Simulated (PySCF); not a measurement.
**Run report: C3H9NSi, saddle-point search**

- system: C3H9NSi
- method: PBE0-D3(BJ)/def2-SVP saddle search from the GFN2-xTB point and Hessian, gas phase (PySCF 2.14.0)

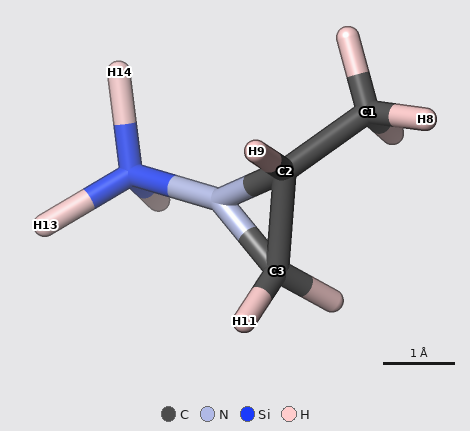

Figure 1. The starting structure (stick view, seen at a tilt; atoms are numbered from 1 in the order of the input).

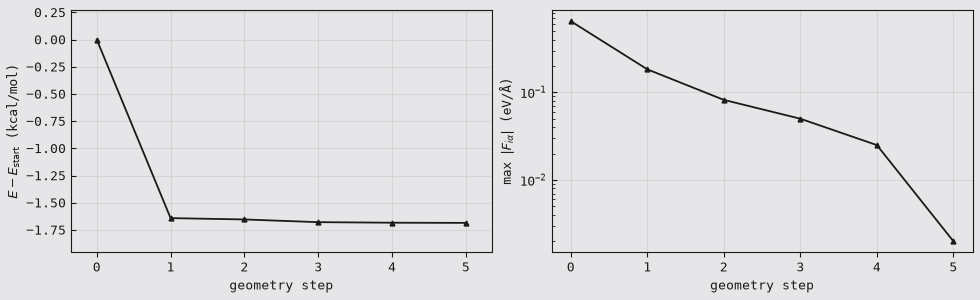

Figure 2. Progress of the saddle-point search, step by step (steps are counted from 0).

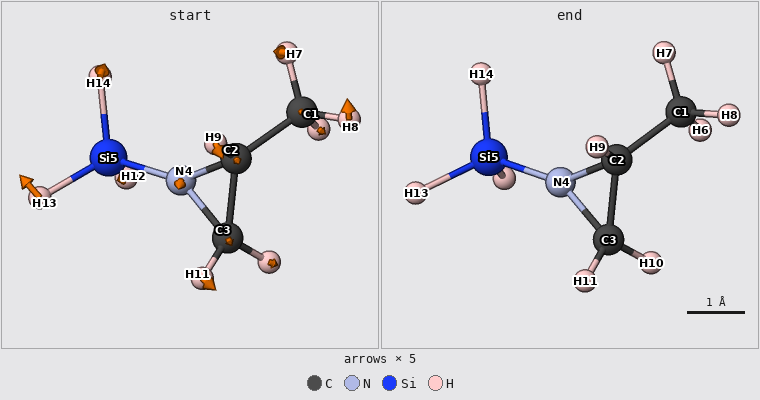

Figure 3. Before (left) and after (right) the saddle-point search, at one scale (ball-and-stick view, seen at a tilt). The orange arrows give the displacements, magnified 5 times. The atom that moves furthest after the best rigid fit is H13 (0.11 Å). By element the largest moves are H 0.11 Å, N 0.05 Å, C 0.03 Å, Si 0.01 Å. Among the contacts that change: Si5–H14 1.461 → 1.493 Å, Si5–H12 1.470 → 1.499 Å, N4–Si5 1.695 → 1.711 Å, C1–H6 1.087 → 1.100 Å. Among the angles that change: N4–Si5–H14 104.3° → 106.7°, H13–Si5–H14 111.4° → 108.9°, H12–Si5–H14 111.5° → 109.3°. Over 5 geometry steps the energy falls by 1.69 kcal/mol. The largest force component goes from 0.65 to 0.002 eV/Å. (Atoms are counted from 1 in the order of the input.)

The input and output of the run follow.

**The input**
```
{"job": {"xc": "PBE0", "basis": "def2-SVP", "kind": "refine"}, "charge": 0, "multiplicity": 1}
C     -1.647020    -0.921701     0.135407
C     -0.895119     0.379361    -0.010714
C     -0.136426     0.684713    -1.250129
N      0.521426     0.353751    -0.036061
Si     1.997759     0.138956     0.768226
H     -1.125087    -1.715442    -0.392929
H     -1.721577    -1.194907     1.185843
H     -2.651712    -0.823103    -0.271517
H     -1.354659     1.215635     0.517154
H     -0.113922    -0.051627    -2.048268
H     -0.065409     1.711441    -1.598247
H      2.774154    -0.934228     0.130680
H      2.800512     1.370345     0.736378
H      1.617079    -0.213193     2.134178
```

The first line tells a small driver script what to run in PySCF; the rest is the geometry in Å.

Launched with:
```bash
OMP_NUM_THREADS=1 python <driver script> task.json out
```

**What the program printed**
```
step      E/eV     max force
  0    -12609.80435   0.6711
  1    -12609.87554   0.1985
  2    -12609.87607   0.1230
  3    -12609.87715   0.0694
  4    -12609.87737   0.0290
  5    -12609.87744   0.0028
```

**Trajectory as extended XYZ (Å, eV, eV/Å), 6 frames, from step=0 to step=5**
```
14
Properties=species:S:1:pos:R:3:forces:R:3 step=0 energy=-12609.80435
C    -1.6470   -0.9217    0.1354    0.2730   0.5770  -0.0800
C    -0.8951    0.3794   -0.0107   -0.0740  -0.5520   0.0900
C    -0.1364    0.6847   -1.2501    0.2470   0.0560   0.1940
N     0.5214    0.3538   -0.0361   -0.3680   0.0730  -0.2440
Si    1.9978    0.1390    0.7682   -0.3510   0.0690  -0.2810
H    -1.1251   -1.7154   -0.3929    0.1880  -0.3490  -0.2160
H    -1.7216   -1.1949    1.1858   -0.0700  -0.1670   0.4180
H    -2.6517   -0.8231   -0.2715   -0.4420  -0.0270  -0.1130
H    -1.3547    1.2156    0.5172   -0.1630   0.3700   0.1020
H    -0.1139   -0.0516   -2.0483   -0.0910  -0.3520  -0.3560
H    -0.0654    1.7114   -1.5982   -0.0450   0.4610  -0.1430
H     2.7742   -0.9342    0.1307    0.4300  -0.3860  -0.1090
H     2.8005    1.3703    0.7364    0.4260   0.3960   0.0910
H     1.6171   -0.2132    2.1342    0.0400  -0.1700   0.6480
14
Properties=species:S:1:pos:R:3:forces:R:3 step=1 energy=-12609.87554
C    -1.6501   -0.9152    0.1370   -0.0370  -0.0650  -0.0020
C    -0.9046    0.3797   -0.0327   -0.0760   0.0590   0.0670
C    -0.1410    0.6859   -1.2789    0.0210   0.0450  -0.0660
N     0.5154    0.3747   -0.0597   -0.0490  -0.0460  -0.0280
Si    1.9858    0.1407    0.7727    0.1830   0.0110   0.0760
H    -1.1751   -1.7128   -0.4559   -0.0310   0.0120   0.0350
H    -1.6496   -1.2281    1.1949   -0.0130   0.0090  -0.0620
H    -2.7009   -0.8120   -0.1852    0.0860  -0.0160   0.0290
H    -1.3738    1.2404    0.4717    0.0060   0.0040  -0.0090
H    -0.1296   -0.0661   -2.0801   -0.0070  -0.0430  -0.0200
H    -0.1013    1.7227   -1.6404   -0.0020   0.0390  -0.0020
H     2.8352   -0.9377    0.1735   -0.0140  -0.0270  -0.0490
H     2.8405    1.3714    0.8105   -0.0050   0.0330  -0.0180
H     1.6493   -0.2436    2.1727   -0.0610  -0.0140   0.0500
14
Properties=species:S:1:pos:R:3:forces:R:3 step=2 energy=-12609.87607
C    -1.6427   -0.9076    0.1534    0.0230   0.0350  -0.0160
C    -0.9064    0.3917   -0.0321   -0.0150   0.0420   0.0150
C    -0.1426    0.6843   -1.2843    0.0000   0.0070  -0.0210
N     0.5144    0.3941   -0.0591   -0.0080  -0.0090  -0.0150
Si    1.9881    0.1337    0.7674    0.0820   0.0580   0.0710
H    -1.1248   -1.7230   -0.3701    0.0290  -0.0330  -0.0370
H    -1.7035   -1.1737    1.2184    0.0050  -0.0140   0.0630
H    -2.6694   -0.8394   -0.2337   -0.0680   0.0130  -0.0130
H    -1.3808    1.2592    0.4575    0.0080  -0.0360  -0.0170
H    -0.1304   -0.0821   -2.0744    0.0050   0.0110   0.0170
H    -0.1096    1.7182   -1.6601   -0.0010  -0.0240   0.0070
H     2.8374   -0.9059    0.0980   -0.0160   0.0140   0.0060
H     2.8328    1.3757    0.8708   -0.0520  -0.0810  -0.0070
H     1.6375   -0.3252    2.1483    0.0080   0.0180  -0.0550
14
Properties=species:S:1:pos:R:3:forces:R:3 step=3 energy=-12609.87715
C    -1.6362   -0.9117    0.1489   -0.0100   0.0350   0.0050
C    -0.9060    0.3922   -0.0374    0.0120  -0.0210   0.0130
C    -0.1404    0.6880   -1.2878    0.0150   0.0030   0.0250
N     0.5157    0.4015   -0.0602   -0.0290  -0.0010  -0.0230
Si    1.9850    0.1351    0.7765   -0.0500   0.0350  -0.0330
H    -1.1508   -1.7125   -0.4277    0.0070  -0.0170  -0.0060
H    -1.6378   -1.2090    1.2098   -0.0020   0.0050  -0.0100
H    -2.6854   -0.8280   -0.1773    0.0200  -0.0040   0.0030
H    -1.3855    1.2558    0.4514   -0.0040   0.0010   0.0060
H    -0.1225   -0.0786   -2.0767    0.0010   0.0010   0.0010
H    -0.1117    1.7215   -1.6634    0.0050  -0.0080  -0.0010
H     2.8203   -0.9279    0.1317    0.0190  -0.0180  -0.0040
H     2.8390    1.3656    0.8537    0.0070  -0.0090   0.0100
H     1.6162   -0.2920    2.1585    0.0100  -0.0020   0.0150
14
Properties=species:S:1:pos:R:3:forces:R:3 step=4 energy=-12609.87737
C    -1.6394   -0.9123    0.1461    0.0080  -0.0030  -0.0040
C    -0.9073    0.3901   -0.0329   -0.0040   0.0090  -0.0020
C    -0.1420    0.6896   -1.2827   -0.0050  -0.0030  -0.0160
N     0.5135    0.3958   -0.0581    0.0060   0.0040   0.0080
Si    1.9857    0.1366    0.7724    0.0240  -0.0120   0.0110
H    -1.1410   -1.7169   -0.4143    0.0070  -0.0070  -0.0090
H    -1.6637   -1.2029    1.2076    0.0010  -0.0040   0.0210
H    -2.6801   -0.8331   -0.2032   -0.0250   0.0050  -0.0060
H    -1.3852    1.2521    0.4604    0.0020  -0.0010  -0.0010
H    -0.1264   -0.0739   -2.0748   -0.0010   0.0020   0.0010
H    -0.1094    1.7240   -1.6548   -0.0020   0.0030   0.0010
H     2.8207   -0.9319    0.1330   -0.0020  -0.0010  -0.0030
H     2.8438    1.3642    0.8400   -0.0010   0.0100  -0.0030
H     1.6308   -0.2815    2.1612   -0.0070  -0.0010   0.0040
14
Properties=species:S:1:pos:R:3:forces:R:3 step=5 energy=-12609.87744
C    -1.6389   -0.9125    0.1462    0.0010  -0.0020   0.0000
C    -0.9069    0.3903   -0.0338    0.0000   0.0020   0.0000
C    -0.1413    0.6893   -1.2836    0.0000   0.0010  -0.0010
N     0.5141    0.3974   -0.0580   -0.0010  -0.0020  -0.0010
Si    1.9859    0.1362    0.7735    0.0020   0.0000   0.0020
H    -1.1446   -1.7160   -0.4200    0.0010   0.0000  -0.0010
H    -1.6566   -1.2059    1.2077    0.0000  -0.0010   0.0020
H    -2.6825   -0.8310   -0.1961   -0.0020   0.0010  -0.0010
H    -1.3854    1.2525    0.4586    0.0000   0.0000   0.0000
H    -0.1249   -0.0749   -2.0750    0.0000   0.0000   0.0000
H    -0.1098    1.7236   -1.6564    0.0000   0.0000   0.0000
H     2.8206   -0.9325    0.1338    0.0000   0.0000   0.0000
H     2.8428    1.3650    0.8413    0.0010   0.0010   0.0000
H     1.6276   -0.2819    2.1617    0.0000   0.0000   0.0010
```

**Key numbers**

| quantity | value |
| --- | --- |
| outcome | converged |
| total energy | −463.404452 hartree |
| hardware | 1 CPU thread, shared host |
| wall time | 36 s |
| peak memory | 0.55 GiB |

Hardware: one thread of Arm Neoverse V2. The machine was shared with other jobs.
